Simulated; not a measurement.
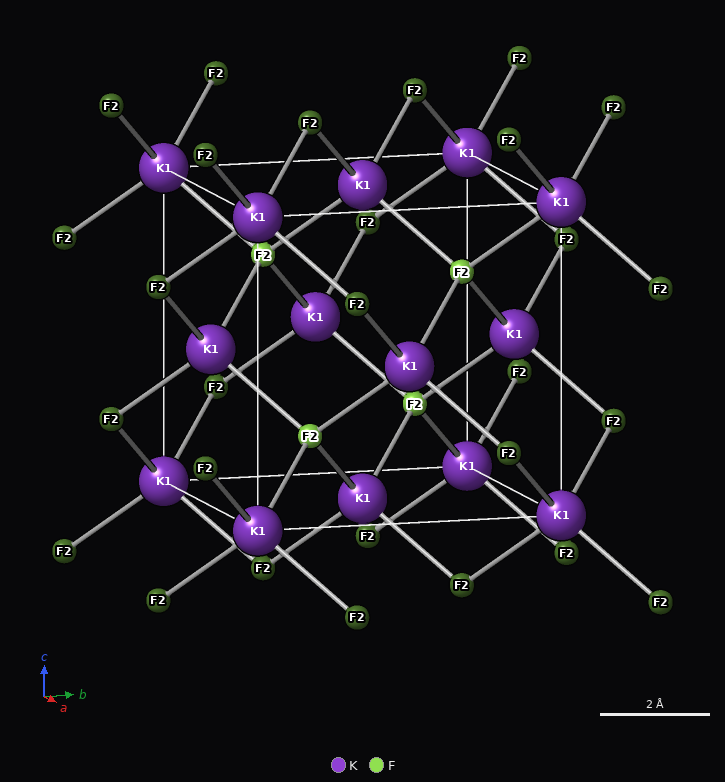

Figure 1. The structure as given in the input (ball-and-stick view of the cell 4 times as large as that of the calculation, set on its symmetry axes, seen slightly off an axis; neighbours outside the cell are drawn fainter; atoms are numbered from 1 in the order of the input). Near neighbours in the crystal (not all of them lie inside the picture): K has 4 F at 2.54 Å; F has 4 K at 2.54 Å.

**KF: GW calculation**

KF (F-43m, 2 atoms in the cell), computed with DFT, PBE, plane waves, PAW, no spin polarisation.

The structure was built on a prototype by a generator. Some settings of this run were made unusual or wrong on purpose. The geometry comes from this level: r2SCAN. Figures and captions count atoms from 1; the log counts them from 0 in places.

## Input file
```yaml
crystal:
  lattice:
    - [0.0, 2.9354014298, 2.9354014298]
    - [2.9354014298, 0.0, 2.9354014298]
    - [2.9354014298, 2.9354014298, 0.0]
  atoms:
    - { symbol: K, position: [0.0, 0.0, 0.0] }
    - { symbol: F, position: [0.25, 0.25, 0.25] }
kpoints:
  mp_grid: { grid: [4, 4, 4] }
hamiltonian:
  xc: pbe
scf:
  occupations: { method: fixed }
gw:
  n_empty_bands: 8
  ecut_chi: 80
  qp_bands: [v1, c1]
  qp_kpoints: band_edges
  screening: { model: contour_deformation }
```

Run as:
```bash
dft run input.yaml --threads 4 --pin off --max-ram 3686MiB --backend cpu --events-out ev --progress --plain --runs-dir out
```

## Log
```
Engine: dft, aarch64-unknown-linux-gnu
Pseudopotentials: kind: paw
Pseudopotential: K, paw, valence charge 9, recommended cutoff 420 eV (normal), K.paw
Pseudopotential: F, paw, valence charge 7, recommended cutoff 420 eV (normal), F.paw
Functional definition: PBE
  parameter kappa = 0.804
  parameter beta = 0.06672455060314922
  exchange = pbe_x(kappa = kappa, mu = beta*pi^2/3)
  correlation = pbe_c(beta = beta)
Crystal: 2 atoms, lattice volume = 50.586 Å³
Basis set: ecut = 420 eV, 965 PW (Γ)
Bands: 12, of which v1, the nominal top of the filled ones, is band 8 counted from 1 (7 counted from 0)
Symmetry: 24 space group operations
Space group: F-43m (ITA 216), of the structure as read, at distance tolerance 3.7e-5 Å
k-points: 8 of 64 (time reversal used)
Non-local potential: K, projectors of the file, l = 0: 3, l = 1: 2, l = 2: 2
Non-local potential: F, projectors of the file, l = 0: 2, l = 1: 2, l = 2: 1
PAW form: soft (Blöchl's): semilocal exchange-correlation on the pseudo side does not see the compensation charge
PAW one-centre angular grid: K, 110 points (default); XC on 64 Gauss nodes
PAW one-centre angular grid: F, 110 points (default); XC on 64 Gauss nodes
Initial density: superposition of atomic densities (neutral atoms: chi_scale 0, normalization atom), corrected by the library's trained network
Initial wavefunctions: pseudopotential atomic-orbital guess
Functional: x = pbe(κ = 0.804, μ = 0.2195149727645171), c = pbe(β = 0.06672455060314922)
SCF iter   1: F=—  HF=-2348.627784 eV  |F-HF|=—  |Δ(HF+E_count)|=         —  Δρ=7.86e-4  dr2=3.11e-4  ethr=1.77e-3  ⟨swp⟩=4.1  Hψ=523  notcnv=0  defer=9
preconditioner: auto → none  [insulator: Δε(μ)=5.174 eV  Ē_g=16.816 eV  n_scr=14 (ndim 8)  ℏωp=19.5 eV  f_vac=0.316  ε∞_Penn≈2.3]
SCF iter   2: F=—  HF=-2348.628007 eV  |F-HF|=—  |Δ(HF+E_count)|=   2.23e-4  Δρ=1.08e-3  dr2=3.46e-4  ethr=1.95e-6  ⟨swp⟩=2.1  Hψ=237  notcnv=0  defer=15
SCF iter   3: F=—  HF=-2348.627983 eV  |F-HF|=—  |Δ(HF+E_count)|=   2.42e-5  Δρ=2.63e-4  dr2=1.51e-5  ethr=1.95e-6  ⟨swp⟩=2.0  Hψ=135  notcnv=0  defer=12
SCF iter   4: F=—  HF=-2348.628062 eV  |F-HF|=—  |Δ(HF+E_count)|=   7.91e-5  Δρ=1.01e-4  dr2=4.19e-6  ethr=9.46e-8  ⟨swp⟩=2.1  Hψ=161  notcnv=0  defer=13
SCF iter   5: F=—  HF=-2348.628061 eV  |F-HF|=—  |Δ(HF+E_count)|=   2.97e-7  Δρ=4.49e-5  dr2=7.31e-7  ethr=2.62e-8  ⟨swp⟩=2.1  Hψ=119  notcnv=0  defer=13
SCF iter   6: F=—  HF=-2348.628061 eV  |F-HF|=—  |Δ(HF+E_count)|=   8.90e-8  Δρ=2.01e-5  dr2=1.42e-7  ethr=4.57e-9  ⟨swp⟩=2.0  Hψ=118  notcnv=0  defer=13
SCF iter   7: F=-2348.628061 eV  HF=-2348.628061 eV  |F-HF|=2.31e-10  |Δ(HF+E_count)|=   3.02e-8  Δρ=8.97e-7  dr2=3.22e-10  ethr=6.25e-10  ⟨swp⟩=4.4  Hψ=414  notcnv=0
SCF 1 converged in 7 iterations: F = -2348.628061 eV  dr2 = 3.22e-10
  greatest PAW one-centre occupation: 0.987 electrons in one spin orbital (limit 2), on the K atom at site 0 (counted from 0), in its partial waves of l = 0
```

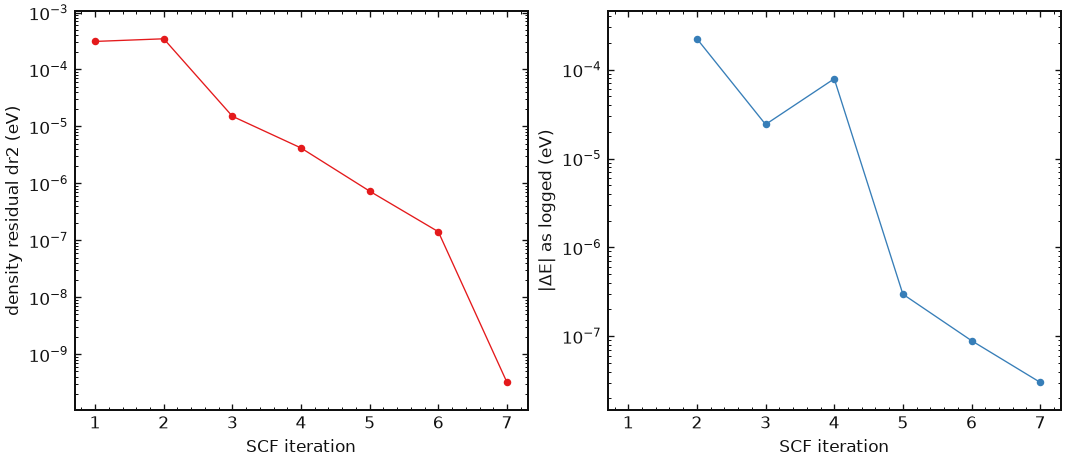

Figure 2. Convergence of the self-consistent field: density residual dr2 and size of the energy change against the SCF iteration. The residual falls almost steadily, with no more than small rises.

```
NSCF: frozen V_eff on 8 k-points
G₀W₀ screening: q 1/8
G₀W₀ screening: q 2/8 (q-point 5)
G₀W₀ screening: q 3/8 (q-point 6)
G₀W₀ screening: q 4/8 (q-point 2)
G₀W₀ screening: q 5/8 (q-point 4)
G₀W₀ screening: q 6/8 (q-point 8)
G₀W₀ screening: q 7/8 (q-point 3)
G₀W₀ screening: q 8/8 (q-point 7)
G₀W₀ self-energy: k 1/8
G₀W₀ self-energy: k 2/8
G₀W₀ self-energy: k 3/8
G₀W₀ self-energy: k 4/8
G₀W₀ self-energy: k 5/8
G₀W₀ self-energy: k 6/8
G₀W₀ self-energy: k 7/8
G₀W₀ self-energy: k 8/8
NSCF: frozen V_eff on 1 k-points
SCF converged after 7 iterations
Free energy (F): -2348.628061 eV
Harris-Foulkes:  -2348.628061 eV  (|F-HF|=2.31e-10)
Internal energy: -2348.628061 eV  (E = F + TS)
E sigma→0 (E₀):  -2348.628061 eV
Fermi energy:    -0.434797 eV
--- Per-component energies (eV) ---
  E_band       = -155.382542
  E_kinetic    = 462.123557
  E_local      = -1346.801046  (includes V_loc(G=0)·N_el)
  E_nonlocal   = 85.990768
  E_hartree    = 503.444651
  E_xc         = -216.321310
  E_vxc        = -268.883185  (∫ρ·V_xc dr)
  E_paw        = -982.188142  (= ΣΔE_a)
  E_vpaw       = -94.703459  (= ΣTr[D̂ρ^β])
  E_aug_tail   = 0.002048  (compensation charges beyond the density's cutoff)
  E_ewald      = -854.878586
  E_smearing   = -0.000000  (= −TS)
  E_closure    = 0.000000  (closes the sum)
  Σ components = -2348.628061   (vs F -2348.628061, Δ=0.00e0)
--- Band table (eV; the first three rows and the last of 8) ---
  k-point 0: bands = ["-26.6132", "-18.9612", "-10.0178", "-10.0178", "-10.0178", "-0.6463", "-0.6463", "-0.6463", "4.7338", "11.2915", "11.2915", "11.4305"]
  k-point 1: bands = ["-26.5926", "-19.0020", "-10.0736", "-10.0422", "-10.0422", "-0.7120", "-0.5987", "-0.5987", "5.8518", "10.4774", "10.6781", "10.6781"]
  k-point 2: bands = ["-26.5718", "-19.0425", "-10.1330", "-10.0662", "-10.0662", "-0.7050", "-0.5538", "-0.5538", "7.5759", "8.7819", "10.4511", "10.4511"]
  k-point 7: bands = ["-26.5581", "-19.0686", "-10.2102", "-10.1468", "-9.9726", "-0.6976", "-0.6077", "-0.4348", "7.8564", "8.2291", "11.0202", "11.5946"]
--- G₀W₀: contour deformation, 5 samples at zero and on the imaginary axis and 2 off it, 64 q-points, 8 empty bands' worth ---
  eigenvalues of the whole cell's RPA ε∞ on this k-mesh (on a slab, of 1 + 4πα/V) = 1.5875, 1.5875, 1.5875; static W/v taken at q = 0 is 0.629917
  bands read: the sum over 16 bands ends inside a degenerate multiplet in 3 slots, whose members it reads at an even weight; the widest, k=0: bands 15 to 17 (counted from 1) at 2/3 each
  gw.qp_kpoints: band_edges: 8 of 8 stored k-points solved, in 1 pass; an edge of the gap read off the rows below is read off those points alone
  `?` marks the rows in doubt; gw_qp.tsv's column doubts and the gw_qp event give each row's grounds
    ik  band        ε_KS         Σx   Σc(E_QP)       V_xc       Z   E_QP_lin       E_QP  E_QP is
     0     8     -0.6463   -29.8807     5.4588   -22.1247  0.7645    -3.0576    -2.9435  root ?
     0     9      4.7338    -3.0689    -1.7140    -6.4384  0.9123     6.4078     6.3894  root
     1     8     -0.5987   -30.0084     5.4556   -22.2548  0.7651    -3.0098    -2.8967  root ?
     1     9      5.8518    -4.0218    -1.6313    -7.4233  0.9049     7.6451     7.6220  root
     2     8     -0.5538   -30.1144     5.4499   -22.3656  0.7657    -2.9650    -2.8527  root ?
     2     9      7.5759    -4.5078    -1.6476    -8.2684  0.8953     9.7318     9.6888  root
     3     8     -0.5440   -30.1474     5.4443   -22.4047  0.7660    -2.9545    -2.8426  root ?
     3     9      6.1982    -4.3501    -1.6029    -7.7478  0.9022     8.0176     7.9929  root
     4     8     -0.4953   -30.2819     5.4420   -22.5412  0.7666    -2.9050    -2.7940  root ?
     4     9      7.5341    -4.0746    -1.6474    -7.7780  0.8988     9.6293     9.5900  root
     5     8     -0.5481   -30.1526     5.4543   -22.3992  0.7657    -2.9596    -2.8473  root ?
     5     9      7.0775    -4.1621    -1.6351    -7.7436  0.9001     9.0567     9.0239  root
     6     8     -0.4371   -30.4447     5.4345   -22.7111  0.7674    -2.8460    -2.7362  root ?
     6     9      7.8305    -2.9212    -1.7308    -6.8507  0.9060    10.0744    10.0291  root
     7     8     -0.4348   -30.4549     5.4341   -22.7209  0.7674    -2.8444    -2.7346  root ?
     7     9      7.8564    -3.0244    -1.7326    -6.9963  0.9051    10.1433    10.0956  root
```

## What the run reported

```csv
quantity,value
outcome,converged
space group (tolerance 0.01 Å),F-43m (216)
electrons treated,16
free energy,−2348.6281 eV
Fermi energy,−0.435 eV
gap on the k-point mesh,5.17 eV
quasiparticle gap on the mesh,9.12 eV
hardware,"4 threads of Arm Neoverse V2, 24 GiB of memory available, shared host"
wall time,0.95 s (CPU time 2.7 s)
peak memory,0.27 GiB
```

## What went wrong

Some settings of this run were drawn to be unusual or wrong. It converged; results that depend on the unusual settings are not reference values. The GW levels are not extrapolated in basis or mesh.
